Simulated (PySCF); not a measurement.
## Saddle-point search, with input and output: C5H5F3Si

The run: saddle-point search of C5H5F3Si. Method and program: B3LYP-D3(BJ)/def2-SVP saddle search from the GFN2-xTB point and Hessian, gas phase (PySCF 2.14.0).

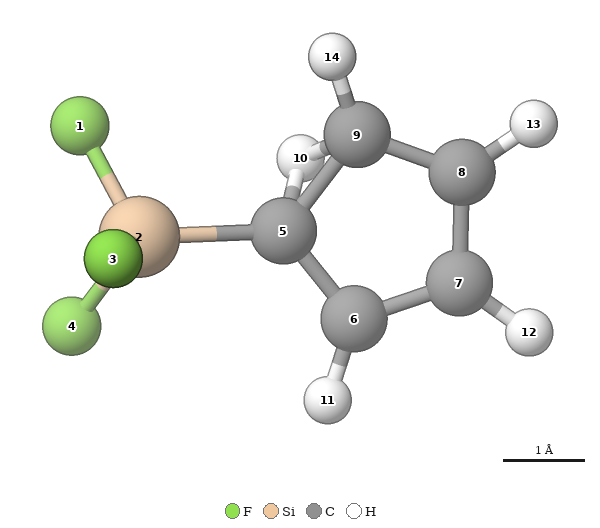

The structure as given in the input (ball-and-stick view, seen at a tilt; atoms are numbered from 1 in the order of the input). Bond lengths as drawn: C–C 1.38 to 1.51 Å, C–H 1.07 to 1.29 Å, C–Si 1.85 Å and F–Si 1.59 Å.

## Input
```
{"job": {"xc": "B3LYP", "basis": "def2-SVP", "kind": "refine"}, "charge": 0, "multiplicity": 1}
F      2.561804     1.109618     1.368541
Si     2.052571     0.663493    -0.071531
F      2.246303     1.952444    -0.974321
F      3.150953    -0.350295    -0.603234
C      0.344161    -0.031513     0.010745
C     -0.291123    -0.872794    -0.935049
C     -1.646430    -0.905804    -0.688337
C     -1.951317    -0.080334     0.393758
C     -0.779883     0.478914     0.884300
H      0.073265    -0.446939     1.179503
H      0.226539    -1.407192    -1.709126
H     -2.363979    -1.480036    -1.244761
H     -2.934021     0.093986     0.790461
H     -0.688842     1.276452     1.599051
```

The first line tells a small driver script what to run in PySCF; the rest is the geometry in Å.

Run on 1 CPU thread, shared host.

Launched with:
```bash
OMP_NUM_THREADS=1 python <driver script> task.json out
```

## Output
```
step      E/eV     max force
  0    -21286.22295   0.9962
  1    -21286.34031   0.5306
  2    -21286.36415   0.1275
  3    -21286.36434   0.0505
  4    -21286.36482   0.0267
  5    -21286.36473   0.0712
  6    -21286.36491   0.0110
```

## Trajectory as extended XYZ (Å, eV, eV/Å), 7 frames, from step=0 to step=6
```
14
Properties=species:S:1:pos:R:3:forces:R:3 step=0 energy=-21286.22295
F     2.5618    1.1096    1.3685   -0.0720   0.1710   0.8610
Si    2.0526    0.6635   -0.0715   -0.5370  -0.2870   0.3140
F     2.2463    1.9524   -0.9743   -0.2760   0.7180  -0.6330
F     3.1510   -0.3503   -0.6032    0.2550  -0.8200  -0.4150
C     0.3442   -0.0315    0.0107    0.5430   0.6820  -0.1160
C    -0.2911   -0.8728   -0.9350    0.5090  -0.0380  -0.0680
C    -1.6464   -0.9058   -0.6883   -0.3200   0.1330  -0.1990
C    -1.9513   -0.0803    0.3938   -0.2140  -0.1320   0.0760
C    -0.7799    0.4789    0.8843    0.2970   0.4180  -0.3820
H     0.0733   -0.4469    1.1795    0.2170  -0.4480   0.4720
H     0.2265   -1.4072   -1.7091    0.3030  -0.3870  -0.3700
H    -2.3640   -1.4800   -1.2448   -0.3870  -0.3840  -0.2840
H    -2.9340    0.0940    0.7905   -0.5060   0.0660   0.2990
H    -0.6888    1.2765    1.5991    0.1870   0.3090   0.4450
14
Properties=species:S:1:pos:R:3:forces:R:3 step=1 energy=-21286.34031
F     2.5549    1.0749    1.4047    0.0390   0.0560   0.3120
Si    2.0558    0.6692   -0.0611   -0.4420  -0.2910   0.0380
F     2.1927    1.9839   -0.9576   -0.0530   0.2810  -0.2150
F     3.0868   -0.3931   -0.6670    0.0960  -0.1720  -0.0880
C     0.3523   -0.0136    0.0094    0.2990   0.3450   0.0470
C    -0.2690   -0.8738   -0.9332    0.3260  -0.0260  -0.0870
C    -1.6351   -0.9002   -0.6990   -0.1990   0.0250  -0.1280
C    -1.9478   -0.0713    0.3844   -0.1860  -0.0280   0.0510
C    -0.7728    0.5019    0.8708    0.2260   0.1940  -0.1560
H     0.0782   -0.4386    1.1986    0.0970  -0.1660   0.1640
H     0.2622   -1.4348   -1.6899    0.1580  -0.1940  -0.1740
H    -2.3501   -1.4965   -1.2509   -0.1920  -0.2010  -0.1390
H    -2.9355    0.0964    0.7916   -0.2580   0.0230   0.1530
H    -0.6725    1.2956    1.5993    0.0880   0.1540   0.2220
14
Properties=species:S:1:pos:R:3:forces:R:3 step=2 energy=-21286.36415
F     2.5314    1.0509    1.4266   -0.0300   0.0160  -0.0420
Si    2.0463    0.6665   -0.0601   -0.0510   0.0920   0.0720
F     2.1613    2.0017   -0.9471    0.0080  -0.0330   0.0320
F     3.0904   -0.3834   -0.6725    0.0310  -0.0610  -0.0480
C     0.3557   -0.0086   -0.0038    0.0590  -0.0250  -0.0020
C    -0.2620   -0.8796   -0.9442    0.0510  -0.0120  -0.0390
C    -1.6395   -0.8925   -0.7106   -0.0350  -0.0530  -0.0170
C    -1.9480   -0.0590    0.3790   -0.0430   0.0190   0.0090
C    -0.7592    0.5171    0.8565    0.0300   0.0130   0.0590
H     0.0812   -0.4394    1.2023   -0.0060   0.0250  -0.0200
H     0.2756   -1.4726   -1.6850   -0.0180   0.0360   0.0250
H    -2.3600   -1.5082   -1.2515    0.0100   0.0070   0.0070
H    -2.9360    0.1030    0.8091    0.0080  -0.0070  -0.0110
H    -0.6372    1.3040    1.6013   -0.0120  -0.0150  -0.0240
14
Properties=species:S:1:pos:R:3:forces:R:3 step=3 energy=-21286.36434
F     2.5186    1.0535    1.4308    0.0100  -0.0150   0.0040
Si    2.0440    0.6690   -0.0577    0.0240  -0.0430  -0.0110
F     2.1735    2.0084   -0.9329   -0.0100   0.0230  -0.0290
F     3.0798   -0.3871   -0.6822   -0.0050   0.0320   0.0360
C     0.3575   -0.0114   -0.0066   -0.0080   0.0270  -0.0070
C    -0.2621   -0.8827   -0.9458   -0.0080   0.0030   0.0140
C    -1.6396   -0.8970   -0.7082    0.0030   0.0040   0.0010
C    -1.9466   -0.0582    0.3792    0.0090  -0.0110   0.0030
C    -0.7563    0.5177    0.8545   -0.0220  -0.0060  -0.0160
H     0.0849   -0.4372    1.1975    0.0080  -0.0090   0.0100
H     0.2737   -1.4738   -1.6873    0.0060   0.0020  -0.0050
H    -2.3616   -1.5132   -1.2458    0.0050  -0.0030  -0.0010
H    -2.9337    0.1045    0.8101   -0.0040  -0.0040  -0.0050
H    -0.6322    1.3075    1.5945   -0.0090   0.0000   0.0070
14
Properties=species:S:1:pos:R:3:forces:R:3 step=4 energy=-21286.36482
F     2.5249    1.0519    1.4287   -0.0070   0.0080  -0.0090
Si    2.0462    0.6685   -0.0591   -0.0080  -0.0170   0.0190
F     2.1793    2.0020   -0.9435   -0.0010   0.0130  -0.0060
F     3.0805   -0.3938   -0.6728    0.0040   0.0080  -0.0010
C     0.3550   -0.0034   -0.0073    0.0070   0.0000   0.0000
C    -0.2624   -0.8763   -0.9465    0.0100   0.0050  -0.0020
C    -1.6392   -0.8969   -0.7080   -0.0100  -0.0110  -0.0040
C    -1.9484   -0.0621    0.3814   -0.0090   0.0020   0.0020
C    -0.7605    0.5190    0.8557   -0.0020   0.0000   0.0100
H     0.0859   -0.4340    1.1969    0.0000   0.0030  -0.0040
H     0.2746   -1.4629   -1.6908    0.0080  -0.0030  -0.0010
H    -2.3592   -1.5157   -1.2456    0.0080   0.0010   0.0000
H    -2.9362    0.0964    0.8127    0.0030  -0.0060  -0.0030
H    -0.6405    1.3072    1.5983   -0.0040  -0.0020   0.0000
14
Properties=species:S:1:pos:R:3:forces:R:3 step=5 energy=-21286.36473
F     2.5367    1.0721    1.4186    0.0050   0.0010   0.0390
Si    2.0463    0.6658   -0.0576   -0.0050  -0.0020  -0.0710
F     2.1676    1.9879   -0.9614   -0.0030   0.0100   0.0080
F     3.0800   -0.3986   -0.6710   -0.0140   0.0140   0.0270
C     0.3561   -0.0073    0.0035    0.0060   0.0080   0.0070
C    -0.2590   -0.8731   -0.9435    0.0070  -0.0120   0.0020
C    -1.6374   -0.8905   -0.7126    0.0100   0.0020   0.0000
C    -1.9497   -0.0612    0.3801   -0.0010  -0.0090   0.0020
C    -0.7624    0.5137    0.8642    0.0060   0.0050  -0.0010
H     0.0798   -0.4415    1.2050    0.0030  -0.0070   0.0040
H     0.2816   -1.4592   -1.6861   -0.0050   0.0090   0.0000
H    -2.3558   -1.5024   -1.2592   -0.0070  -0.0120  -0.0030
H    -2.9387    0.0963    0.8085   -0.0020  -0.0020  -0.0050
H    -0.6450    1.2979    1.6116    0.0000  -0.0050  -0.0070
14
Properties=species:S:1:pos:R:3:forces:R:3 step=6 energy=-21286.36491
F     2.5271    1.0583    1.4252   -0.0030   0.0050   0.0020
Si    2.0459    0.6676   -0.0595   -0.0050   0.0040   0.0090
F     2.1753    1.9982   -0.9494   -0.0020   0.0030  -0.0010
F     3.0807   -0.3951   -0.6716    0.0030   0.0050   0.0000
C     0.3556   -0.0051   -0.0037    0.0000   0.0010  -0.0020
C    -0.2612   -0.8757   -0.9454    0.0020   0.0000   0.0000
C    -1.6387   -0.8949   -0.7093    0.0020  -0.0020  -0.0010
C    -1.9487   -0.0617    0.3811    0.0000  -0.0040  -0.0020
C    -0.7607    0.5170    0.8588    0.0000  -0.0010  -0.0010
H     0.0843   -0.4367    1.1997    0.0010   0.0000   0.0000
H     0.2769   -1.4618   -1.6893    0.0040   0.0000  -0.0010
H    -2.3583   -1.5110   -1.2501    0.0020  -0.0050  -0.0020
H    -2.9369    0.0972    0.8109   -0.0010  -0.0050  -0.0010
H    -0.6413    1.3039    1.6026   -0.0020  -0.0010   0.0000
```

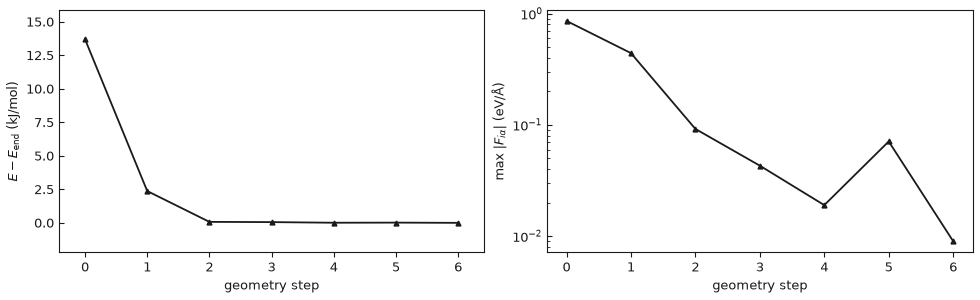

Progress of the saddle-point search, step by step (steps are counted from 0).

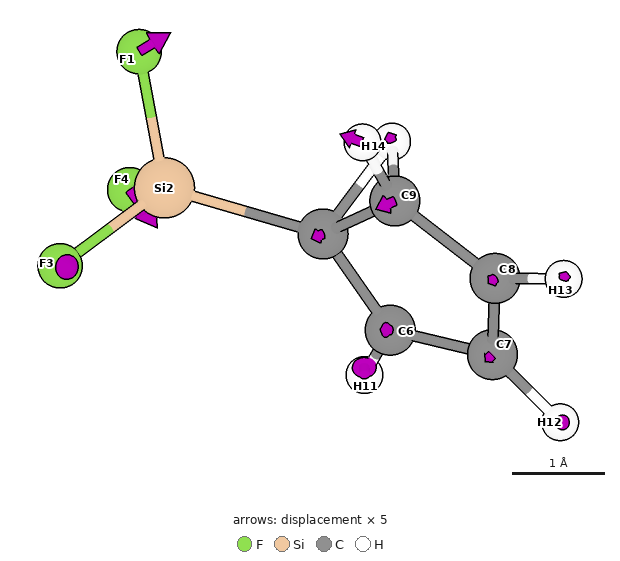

The starting structure with the displacements as pink arrows, magnified 5 times (ball-and-stick view, seen at a tilt). The two geometries are laid on each other by the best rigid fit. After 6 geometry steps the energy has fallen by 13.7 kJ/mol. Largest force component: 0.86 eV/Å at the start, 0.009 eV/Å at the end. The largest move after the best rigid fit is that of F4, 0.11 Å. By element the largest moves are F 0.11 Å, H 0.08 Å, C 0.05 Å, Si 0.01 Å. Among the contacts that change: C5–H10 1.270 → 1.307 Å, Si2–C5 1.846 → 1.820 Å, C9–H10 1.293 → 1.319 Å, C6–C7 1.378 → 1.398 Å. Among the angles that change: F1–Si2–F4 105.1° → 108.7°, F4–Si2–C5 114.5° → 111.5°, F3–Si2–C5 116.4° → 113.5°. (Atoms are counted from 1 in the order of the input.)

## Summary

- outcome: converged
- total energy: −782.259489 hartree
- wall time: 95 s
- peak memory: 0.63 GiB

Hardware used: one thread of Arm Neoverse V2. The machine was shared with other jobs.
